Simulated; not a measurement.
# Dielectric response of SrO (001) films, part 3 of 5

How well do thin rocksalt SrO (001) films screen a perpendicular field?

Plane-wave DFT, LDA, built-in PAW.

So far. Step 8 (Relaxing in the field, 6 atoms, field -0.05 V/Å): The dipole is -0.0295 e·Å, and the gap on the mesh 2.537 eV. Step 9 (Response with the atoms relaxed, 6 atoms, units 3): The induced dipole is that of a conductor 8.03 Å thick.

## 10. Relaxation, 10 atoms, units 5

This step: plane-wave DFT, LDA, built-in PAW.

System of this step: SrO (001), 5 units. The cell holds 10 atoms: 5 Sr and 5 O. Cell: a = 3.649 Å, b = 3.649 Å, c = 28.320 Å, α = 90.0°, β = 90.0°, γ = 90.0°. It derives from SrO (rocksalt SrO). Vacuum lies along c.

The next thickness, treated alike, so that differences show the interior and the faces cancel.

Input file input.yaml:

```yaml
crystal:
  lattice:
    - [3.64867099, 0.0, 0.0]
    - [0.0, 3.64867099, 0.0]
    - [0.0, 0.0, 28.32]
  atoms:
    - { symbol: Sr, position: [0.5, 0.5, 0.3177966102] }
    - { symbol: O, position: [0.0, 0.0, 0.3177966102] }
    - { symbol: Sr, position: [0.0, 0.0, 0.4088983051] }
    - { symbol: O, position: [0.5, 0.5, 0.4088983051] }
    - { symbol: Sr, position: [0.5, 0.5, 0.5] }
    - { symbol: O, position: [0.0, 0.0, 0.5] }
    - { symbol: Sr, position: [0.0, 0.0, 0.5911016949] }
    - { symbol: O, position: [0.5, 0.5, 0.5911016949] }
    - { symbol: Sr, position: [0.5, 0.5, 0.6822033898] }
    - { symbol: O, position: [0.0, 0.0, 0.6822033898] }
kpoints:
  mp_grid: { grid: [8, 8, 1] }
hamiltonian:
  xc: lda
scf:
  occupations: { method: fixed }
  convergence: { dr2_threshold: 1.0e-09 }
efield:
  axis: 3
  dipole_correction: true
  ramp_position: 0.97
  ramp_width: 0.06
relax:
  f_tol: 0.003
  max_steps: 100
output:
  write_potential: true
  write_density: true
  volumetric_format: npy
```

On the command line:

```
$ dft run input.yaml --threads 4 --pin off --max-ram 12288MiB --backend cpu --events-out ev --progress --plain --runs-dir out
```

Numbers of over 12 decimals in the logs are rounded to 6 here.

The program printed:

```text
[...]
Crystal: 10 atoms, lattice volume = 377.018 Å³
Basis set: ecut = 420 eV, 7367 PW (Γ)
Bands: 50, of which v1, the nominal top of the filled ones, is band 40 counted from 1 (39 counted from 0)
Symmetry: 8 space group operations
k-points: 15 of 64
[...]
- { symbol: Sr, position: [0, 0.0, 0.411397] }
    - { symbol: O, position: [0.500000, 0.500000, 0.410467] }
    - { symbol: Sr, position: [0.500000, 0.500000, 0.500000] }
    - { symbol: O, position: [0, 0.0, 0.500000] }
    - { symbol: Sr, position: [0, 0.0, 0.588603] }
    - { symbol: O, position: [0.500000, 0.500000, 0.589533] }
    - { symbol: Sr, position: [0.500000, 0.500000, 0.676036] }
    - { symbol: O, position: [0, 0.0, 0.673927] }
[key lines of the parts left out:]
SCF converged after 6 iterations
Free energy (F): -20012.874566 eV
Fermi energy:    1.258738 eV
Dipole field:    D = 0.000000 V/Å  (p = 0.000001 e·Å, saw-weighted, corrected)
Work function:   Φ+ = 4.0265 eV   Φ− = 4.0264 eV
```

Wall time 38 s (4 threads of Arm Neoverse V1, shared host); peak memory 0.74 GiB; 2.5 min of CPU time.

Relaxation path:

```
step  energy less that of the first step (eV)  largest force component (eV/Å)
   1                                   0.0000                          0.5894
   2                                  -0.1070                          0.5875
   3                                  -0.1479                          0.2867
   4                                  -0.1604                          0.0197
   5                                  -0.1604                          0.0064
   6                                  -0.1604                          0.0002
```

Forces are held to the 8 operations that the run works with; a distortion that breaks them can't arise in this run.

The atoms that moved most (Å):

```
atom     dx     dy      dz  length
 O10  0.000  0.000  -0.234   0.234
  O2  0.000  0.000   0.234   0.234
 Sr1  0.000  0.000   0.175   0.175
 Sr9  0.000  0.000  -0.175   0.175
 Sr7  0.000  0.000  -0.071   0.071
 Sr3  0.000  0.000   0.071   0.071
  O4  0.000  0.000   0.044   0.044
  O8  0.000  0.000  -0.044   0.044
```

The relaxation took 6 steps and lowered the energy by 0.16 eV; the largest force on the free atoms ends at 1.6e-4 eV/Å.

The gap is 2.73 eV, with the valence edge 4.03 eV and the conduction edge 1.30 eV under the upper vacuum level.

## 11. Single point on the relaxed film, 10 atoms, units 5

The next thickness, treated alike, so that differences show the interior and the faces cancel.

input.yaml, the sections that differ from step 10:

```yaml
crystal:
  lattice:
    - [3.64867099, 0.0, 0.0]
    - [0.0, 3.64867099, 0.0]
    - [0.0, 0.0, 28.32]
  atoms:
    - { symbol: Sr, position: [0.5, 0.5, 0.3239643686] }
    - { symbol: O, position: [0.0, 0.0, 0.3260732964] }
    - { symbol: Sr, position: [0.0, 0.0, 0.4113965402] }
    - { symbol: O, position: [0.5, 0.5, 0.4104668516] }
    - { symbol: Sr, position: [0.5, 0.5, 0.5000000001] }
    - { symbol: O, position: [0.0, 0.0, 0.5] }
    - { symbol: Sr, position: [0.0, 0.0, 0.5886034597] }
    - { symbol: O, position: [0.5, 0.5, 0.5895331488] }
    - { symbol: Sr, position: [0.5, 0.5, 0.6760356319] }
    - { symbol: O, position: [0.0, 0.0, 0.6739267028] }
output:
  eigenvalues: true
  write_potential: true
  write_density: true
  volumetric_format: npy
  elf: true
# kpoints, hamiltonian, scf, efield: as in step 10
# relax: removed
```

The program printed:

```text
[...]
Crystal: 10 atoms, lattice volume = 377.018 Å³
Basis set: ecut = 420 eV, 7367 PW (Γ)
Bands: 50, of which v1, the nominal top of the filled ones, is band 40 counted from 1 (39 counted from 0)
Symmetry: 8 space group operations
k-points: 15 of 64
[...]
k-point 0: bands = [... 36 lower, 1.2361, 1.2361, 1.2486, 1.2486, 3.9845, 4.0931, 4.2712, 4.7384, ... 6 higher]
  k-point 1: bands = [... 36 lower, 0.9362, 1.0594, 1.0750, 1.0862, 4.1992, 4.2790, 4.6944, 5.1413, ... 6 higher]
  k-point 2: bands = [... 36 lower, 0.6894, 0.7171, 0.7270, 0.9741, 4.7231, 4.7721, 5.7749, 6.0892, ... 6 higher]
  k-point 14: bands = [... 36 lower, 0.9779, 1.0502, 1.0502, 1.2587, 4.6304, 4.6304, 5.6112, 5.6112, ... 6 higher]
[key lines of the parts left out:]
SCF converged after 10 iterations
Free energy (F): -20012.874566 eV
Fermi energy:    1.258713 eV
Dipole field:    D = 0.000000 V/Å  (p = 0.000000 e·Å, saw-weighted, corrected)
Work function:   Φ+ = 4.0265 eV   Φ− = 4.0265 eV
```

It took 10 s on 4 threads; peak memory 0.81 GiB; 40 s of CPU time.

The gap is 2.73 eV, with the valence edge 4.03 eV and the conduction edge 1.30 eV under the upper vacuum level.

## 12. Atoms held, 10 atoms, units 5, field 0.1 V/Å

Edit input.yaml of step 11 so:

```diff
@@ -22,3 +22,3 @@
   occupations: { method: fixed }
-  convergence: { dr2_threshold: 1.0e-09 }
+  convergence: { dr2_threshold: 1.0e-10 }
 efield:
@@ -28,4 +28,4 @@
   ramp_width: 0.06
+  amplitude: 0.1
 output:
-  eigenvalues: true
   write_potential: true
@@ -33,2 +33 @@
   volumetric_format: npy
-  elf: true
```

The program printed:

```text
[...]
Crystal: 10 atoms, lattice volume = 377.018 Å³
Basis set: ecut = 420 eV, 7367 PW (Γ)
Bands: 50, of which v1, the nominal top of the filled ones, is band 40 counted from 1 (39 counted from 0)
Symmetry: 8 space group operations
k-points: 15 of 64
[...]
k-point 0: bands = [... 36 lower, 1.1267, 1.1267, 1.3568, 1.3568, 3.7830, 4.2617, 4.2761, 4.7381, ... 6 higher]
  k-point 1: bands = [... 36 lower, 0.9646, 0.9828, 1.1088, 1.1953, 3.9779, 4.4836, 4.6847, 5.1407, ... 6 higher]
  k-point 2: bands = [... 36 lower, 0.6058, 0.6652, 0.8369, 1.0045, 4.4828, 4.9980, 5.7644, 5.7990, ... 6 higher]
  k-point 14: bands = [... 36 lower, 0.9155, 1.1244, 1.1244, 1.2881, 4.6240, 4.6240, 5.6087, 5.6087, ... 6 higher]
[key lines of the parts left out:]
SCF converged after 14 iterations
Free energy (F): -20012.878393 eV
Fermi energy:    1.356829 eV
Dipole field:    D = 0.036743 V/Å  (p = 0.076555 e·Å, saw-weighted, corrected)
```

Run time: 12 s. Hardware: 4 threads; peak memory 0.8 GiB.

The dipole is 0.0766 e·Å, and the gap on the mesh 2.426 eV.

## 13. Atoms held, 10 atoms, units 5, field -0.1 V/Å

Edit input.yaml of step 12 so:

```diff
@@ -28,3 +28,3 @@
   ramp_width: 0.06
-  amplitude: 0.1
+  amplitude: -0.1
 output:
```

The program printed:

```text
[...]
Crystal: 10 atoms, lattice volume = 377.018 Å³
Basis set: ecut = 420 eV, 7367 PW (Γ)
Bands: 50, of which v1, the nominal top of the filled ones, is band 40 counted from 1 (39 counted from 0)
Symmetry: 8 space group operations
k-points: 15 of 64
[...]
k-point 0: bands = [... 36 lower, 1.1267, 1.1267, 1.3568, 1.3568, 3.7830, 4.2617, 4.2761, 4.7381, ... 6 higher]
  k-point 1: bands = [... 36 lower, 0.9646, 0.9828, 1.1088, 1.1953, 3.9779, 4.4836, 4.6847, 5.1407, ... 6 higher]
  k-point 2: bands = [... 36 lower, 0.6058, 0.6652, 0.8369, 1.0045, 4.4828, 4.9980, 5.7644, 5.7990, ... 6 higher]
  k-point 14: bands = [... 36 lower, 0.9155, 1.1244, 1.1244, 1.2881, 4.6240, 4.6240, 5.6087, 5.6087, ... 6 higher]
[key lines of the parts left out:]
SCF converged after 14 iterations
Free energy (F): -20012.878393 eV
Fermi energy:    1.356829 eV
Dipole field:    D = -0.036743 V/Å  (p = -0.076555 e·Å, saw-weighted, corrected)
```

Run time: 12 s. Hardware: 4 threads; peak memory 0.8 GiB; 48 s of CPU time.

The dipole is -0.0766 e·Å, and the gap on the mesh 2.426 eV.

## 14. Response with the atoms held, 10 atoms, units 5

This step: plane-wave DFT, LDA, built-in PAW; response to a field along the normal, atoms held.

Local field over the applied field, running mean. From the potentials at -0.1 and 0.1 V/Å; running mean over 2.58 Å, taken twice. The local field over applied field by z:

```
z (Å)  local field over applied field
    6                           0.906
    8                           0.475
   10                           0.210
   12                           0.241
   14                           0.256
   16                           0.246
   18                           0.209
   20                           0.400
   22                           0.862
   24                           0.993
```

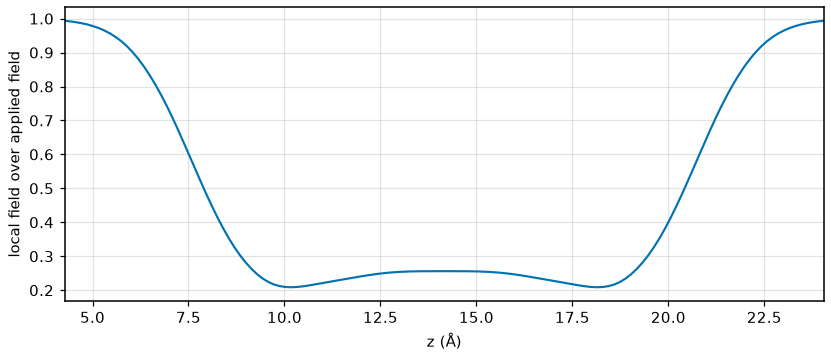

Local field over applied field against z.

The induced dipole is that of a conductor 10.41 Å thick.

## 15. Relaxing in the field, 10 atoms, units 5, field 0.05 V/Å

This step: plane-wave DFT, LDA, built-in PAW.

The same pair of relaxations in the field for this thickness.

Edit input.yaml of step 13 so:

```diff
@@ -28,3 +28,6 @@
   ramp_width: 0.06
-  amplitude: -0.1
+  amplitude: 0.05
+relax:
+  f_tol: 0.0006
+  max_steps: 70
 output:
```

The program printed:

```text
[...]
Crystal: 10 atoms, lattice volume = 377.018 Å³
Basis set: ecut = 420 eV, 7367 PW (Γ)
Bands: 50, of which v1, the nominal top of the filled ones, is band 40 counted from 1 (39 counted from 0)
Symmetry: 8 space group operations
k-points: 15 of 64
[...]
- { symbol: O, position: [0, 0.0, 0.326014] }
    - { symbol: Sr, position: [0, 0.0, 0.411432] }
    - { symbol: O, position: [0.500000, 0.500000, 0.410432] }
    - { symbol: Sr, position: [0.500000, 0.500000, 0.500054] }
    - { symbol: O, position: [0, 0.0, 0.499942] }
    - { symbol: Sr, position: [0, 0.0, 0.588638] }
    - { symbol: O, position: [0.500000, 0.500000, 0.589498] }
    - { symbol: Sr, position: [0.500000, 0.500000, 0.676098] }
    - { symbol: O, position: [0, 0.0, 0.673866] }
[key lines of the parts left out:]
SCF converged after 7 iterations
Free energy (F): -20012.875730 eV
Fermi energy:    1.259122 eV
Dipole field:    D = 0.022344 V/Å  (p = 0.046554 e·Å, saw-weighted, corrected)
```

Wall time 32 s (4 threads); peak memory 0.72 GiB; 2.1 min of CPU time.

Hardly anything moved in the relaxation; the energy changed by under 0.2 meV an atom.

The relaxation took 5 steps and lowered the energy by 2.1e-4 eV; the largest force on the free atoms ends at 5.9e-4 eV/Å.

The dipole is 0.0466 e·Å, and the gap on the mesh 2.693 eV.

## 16. Relaxing in the field, 10 atoms, units 5, field -0.05 V/Å

The opposite sign, again from the field-free geometry; the difference of the two cancels what relaxes without a field.

Edit input.yaml of step 15 so:

```diff
@@ -28,3 +28,3 @@
   ramp_width: 0.06
-  amplitude: 0.05
+  amplitude: -0.05
 relax:
```

The program printed:

```text
[...]
Crystal: 10 atoms, lattice volume = 377.018 Å³
Basis set: ecut = 420 eV, 7367 PW (Γ)
Bands: 50, of which v1, the nominal top of the filled ones, is band 40 counted from 1 (39 counted from 0)
Symmetry: 8 space group operations
k-points: 15 of 64
[...]
- { symbol: O, position: [0, 0.0, 0.326134] }
    - { symbol: Sr, position: [0, 0.0, 0.411362] }
    - { symbol: O, position: [0.500000, 0.500000, 0.410502] }
    - { symbol: Sr, position: [0.500000, 0.500000, 0.499946] }
    - { symbol: O, position: [0, 0.0, 0.500058] }
    - { symbol: Sr, position: [0, 0.0, 0.588568] }
    - { symbol: O, position: [0.500000, 0.500000, 0.589568] }
    - { symbol: Sr, position: [0.500000, 0.500000, 0.675974] }
    - { symbol: O, position: [0, 0.0, 0.673986] }
[key lines of the parts left out:]
SCF converged after 7 iterations
Free energy (F): -20012.875730 eV
Fermi energy:    1.259122 eV
Dipole field:    D = -0.022344 V/Å  (p = -0.046554 e·Å, saw-weighted, corrected)
```

It took 32 s on 4 threads; peak memory 0.72 GiB; 2.1 min of CPU time.

Hardly anything moved in the relaxation; the energy changed by under 0.2 meV an atom.

The relaxation took 5 steps and lowered the energy by 2.1e-4 eV; the largest force on the free atoms ends at 5.9e-4 eV/Å.

The dipole is -0.0466 e·Å, and the gap on the mesh 2.693 eV.

## 17. Response with the atoms relaxed, 10 atoms, units 5

This step: plane-wave DFT, LDA, built-in PAW; response to a field along the normal, atoms relaxed.

Local field over the applied field, running mean. From the potentials at -0.05 and 0.05 V/Å; running mean over 2.58 Å, taken twice. Local field over applied field against z:

```
z (Å)  local field over applied field
    5                           0.982
    6                           0.936
    7                           0.736
    8                           0.370
    9                          0.0288
   10                        -0.00204
   11                          0.0690
   12                           0.114
   13                          0.0734
   14                          0.0254
   15                          0.0590
   16                           0.101
   17                          0.0975
   18                          0.0175
   19                         -0.0209
   20                           0.258
   21                           0.618
   22                           0.909
   23                           0.972
   24                           0.994
```

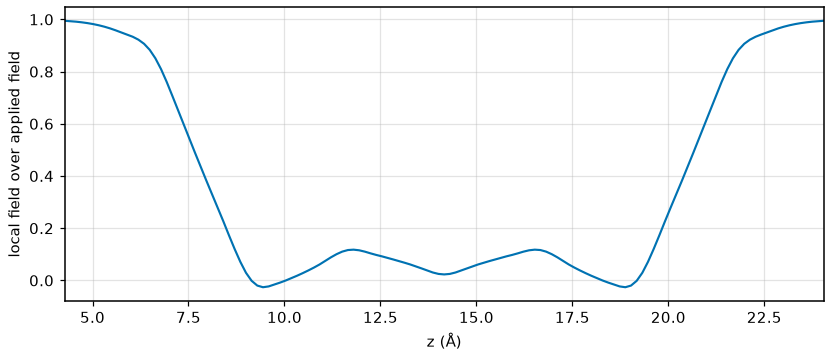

Local field over applied field against z.

The induced dipole is that of a conductor 12.66 Å thick.

## 18. Relaxation, 16 atoms, units 8

This step: plane-wave DFT, LDA, built-in PAW.

System of this step: SrO (001), 8 units. The cell holds 16 atoms: 8 Sr and 8 O. Its edges and angles: a = 3.649 Å, b = 3.649 Å, c = 36.060 Å, α = 90.0°, β = 90.0°, γ = 90.0°. It derives from SrO (rocksalt SrO). Vacuum lies along c.

The next thickness, treated alike, so that differences show the interior and the faces cancel.

Input file input.yaml:

```yaml
crystal:
  lattice:
    - [3.64867099, 0.0, 0.0]
    - [0.0, 3.64867099, 0.0]
    - [0.0, 0.0, 36.06]
  atoms:
    - { symbol: Sr, position: [0.5, 0.5, 0.2495840266] }
    - { symbol: O, position: [0.0, 0.0, 0.2495840266] }
    - { symbol: Sr, position: [0.0, 0.0, 0.3211314476] }
    - { symbol: O, position: [0.5, 0.5, 0.3211314476] }
    - { symbol: Sr, position: [0.5, 0.5, 0.3926788686] }
    - { symbol: O, position: [0.0, 0.0, 0.3926788686] }
    - { symbol: Sr, position: [0.0, 0.0, 0.4642262895] }
    - { symbol: O, position: [0.5, 0.5, 0.4642262895] }
    - { symbol: Sr, position: [0.5, 0.5, 0.5357737105] }
    - { symbol: O, position: [0.0, 0.0, 0.5357737105] }
    - { symbol: Sr, position: [0.0, 0.0, 0.6073211314] }
    - { symbol: O, position: [0.5, 0.5, 0.6073211314] }
    - { symbol: Sr, position: [0.5, 0.5, 0.6788685524] }
    - { symbol: O, position: [0.0, 0.0, 0.6788685524] }
    - { symbol: Sr, position: [0.0, 0.0, 0.7504159734] }
    - { symbol: O, position: [0.5, 0.5, 0.7504159734] }
kpoints:
  mp_grid: { grid: [8, 8, 1] }
hamiltonian:
  xc: lda
scf:
  occupations: { method: fixed }
  convergence: { dr2_threshold: 1.0e-09 }
efield:
  axis: 3
  dipole_correction: true
  ramp_position: 0.97
  ramp_width: 0.06
relax:
  f_tol: 0.003
  max_steps: 100
output:
  write_potential: true
  write_density: true
  volumetric_format: npy
```

The program printed:

```text
[...]
Crystal: 16 atoms, lattice volume = 480.060 Å³
Basis set: ecut = 420 eV, 9377 PW (Γ)
Bands: 80, of which v1, the nominal top of the filled ones, is band 64 counted from 1 (63 counted from 0)
Symmetry: 8 space group operations
k-points: 15 of 64
[...]
- { symbol: Sr, position: [0.500000, 0.500000, 0.534771] }
    - { symbol: O, position: [0, 0.0, 0.534931] }
    - { symbol: Sr, position: [0, 0.0, 0.604423] }
    - { symbol: O, position: [0.500000, 0.500000, 0.604064] }
    - { symbol: Sr, position: [0.500000, 0.500000, 0.673948] }
    - { symbol: O, position: [0, 0.0, 0.674801] }
    - { symbol: Sr, position: [0, 0.0, 0.742643] }
    - { symbol: O, position: [0.500000, 0.500000, 0.740931] }
[key lines of the parts left out:]
SCF converged after 6 iterations
Free energy (F): -32021.316945 eV
Fermi energy:    2.610447 eV
Dipole field:    D = -0.000000 V/Å  (p = -0.000001 e·Å, saw-weighted, corrected)
Work function:   Φ+ = 4.0359 eV   Φ− = 4.0359 eV
```

The job ended after 98 s (4 threads; peak memory 1.1 GiB).

The steps of the relaxation:

```
step  energy less that of the first step (eV)  largest force component (eV/Å)
   1                                   0.0000                          0.5893
   2                                  -0.1082                          0.5964
   3                                  -0.2009                          0.1811
   4                                  -0.2105                          0.0572
   5                                  -0.2109                          0.0046
   6                                  -0.2109                          0.0003
```

Forces are held to the 8 operations that the run works with; a distortion that breaks them can't arise in this run.

The atoms that moved most (Å):

```
atom     dx     dy      dz  length
  O2  0.000  0.000   0.342   0.342
 O16  0.000  0.000  -0.342   0.342
 Sr1  0.000  0.000   0.280   0.280
Sr15  0.000  0.000  -0.280   0.280
 Sr3  0.000  0.000   0.177   0.177
Sr13  0.000  0.000  -0.177   0.177
 O14  0.000  0.000  -0.147   0.147
  O4  0.000  0.000   0.147   0.147
```

Running mean over 2.58 Å of the planar mean; the ramp of the sawtooth is left out. Electron's electrostatic potential energy less the highest filled level against z:

```
z (Å)  electron's electrostatic potential energy less the highest filled level (eV)
    4                                                                          4.04
    6                                                                          4.01
    8                                                                        -0.699
   10                                                                         -5.78
   12                                                                         -5.48
   14                                                                         -5.56
   16                                                                         -5.76
   18                                                                         -6.05
   20                                                                         -5.71
   22                                                                         -5.55
   24                                                                         -5.49
   26                                                                         -5.87
   28                                                                         -1.20
   30                                                                          4.01
   32                                                                          4.04
```

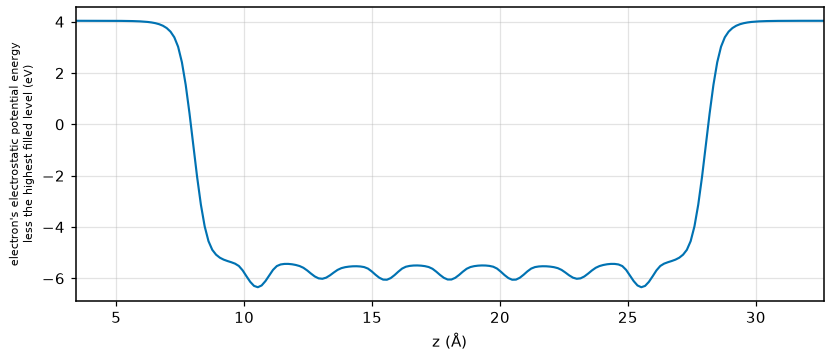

Electron's electrostatic potential energy less the highest filled level, plotted against z.

The relaxation took 6 steps and lowered the energy by 0.21 eV; the largest force on the free atoms ends at 2.9e-4 eV/Å.

The gap is 2.78 eV, with the valence edge 4.04 eV and the conduction edge 1.26 eV under the upper vacuum level.

(Part 3 of 5 ends here.)

[Logs are printed without paths, hosts, clocks, repeated set-up lines and the standing remarks that a program may print on its own settings, such as how far it seeks lower states.]

[Hosts, paths, dates, database ids (printed as entryN), source tags and the programs' standing remarks are cut or masked in the printed files.]

[Maps of the electrostatic potential energy from the program leave out the sawtooth potential of an applied field or a dipole correction, so their vacuum need not be flat; planar profiles and work functions include it.]
